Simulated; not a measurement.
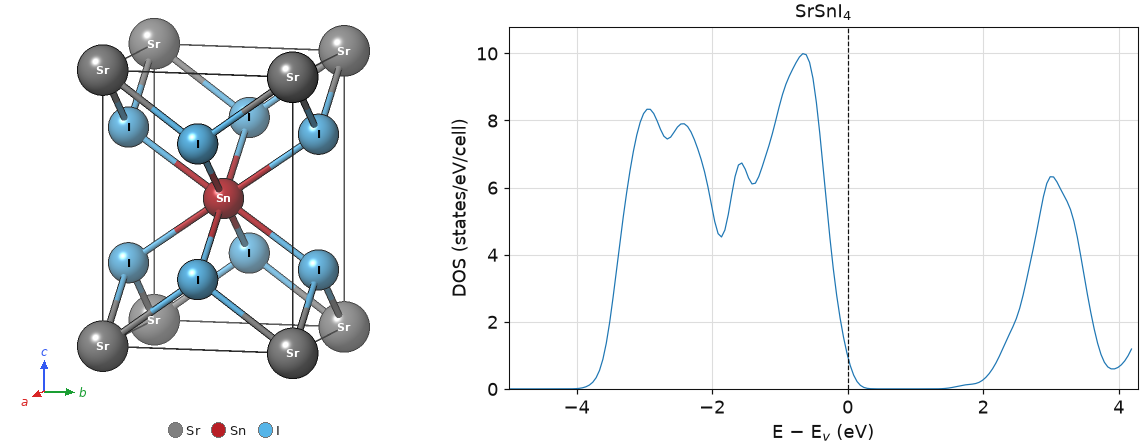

Density of states, beside the structure. Energies are counted from the top of the valence band. The curve is built from the levels of the k mesh with Gaussians 0.3 eV wide, which also blur the band edges.

Input of the run:

```
crystal:
  lattice:
    - [5.5561631614, 0.0, 0.0]
    - [0.0, 5.5561631614, 0.0]
    - [0.0, 0.0, 7.8684466894]
  atoms:
    - { symbol: Sr, position: [0.0, 0.0, 0.0] }
    - { symbol: Sn, position: [0.5, 0.5, 0.5] }
    - { symbol: I, position: [0.5, 0.0, 0.7456516308] }
    - { symbol: I, position: [0.0, 0.5, 0.2543483692] }
    - { symbol: I, position: [0.5, 0.0, 0.2543483692] }
    - { symbol: I, position: [0.0, 0.5, 0.7456516308] }
kpoints:
  mp_grid: { grid: [6, 6, 4] }
  band_path:
    path:
      - [0.0, 0.0, 0.0]
      - [0.0, 0.5, 0.0]
      - [0.5, 0.5, 0.0]
      - [0.0, 0.0, 0.5]
      - [0.0, 0.5, 0.5]
      - [0.5, 0.5, 0.5]
    npoints: 1
hamiltonian:
  xc: r2scan
  dispersion: rvv10
scf:
  occupations: { method: fermi_dirac, width: 0.03 }
  n_extra_bands: 5
output:
  forces: true
  stress: true
  eigenvalues: true
```

Run as:
```bash
dft run input.yaml --threads 2 --pin off --max-ram 2211MiB --backend cpu --events-out ev --progress --plain --runs-dir out
```

Question: Metal or insulator, going by the density of states?

Answer: There is a gap; over the k points computed it is 1.65 eV (indirect; the smallest direct gap is 2.02 eV).

Question: How wide is the upper valence band?

Answer: The upper group of valence states starts about 3.7 eV under the valence-band top, with a gap beneath it; it holds about 24 electrons a cell.

Spin-orbit coupling is left out, which matters for I.

The r2SCAN+rVV10 single point behind this (6 atoms in its input) took 23 s of wall time on 2 threads of Intel Xeon 6975P-C (Granite Rapids), with a peak memory of 1.5 GiB. The host was shared with other jobs. The program was a development build.
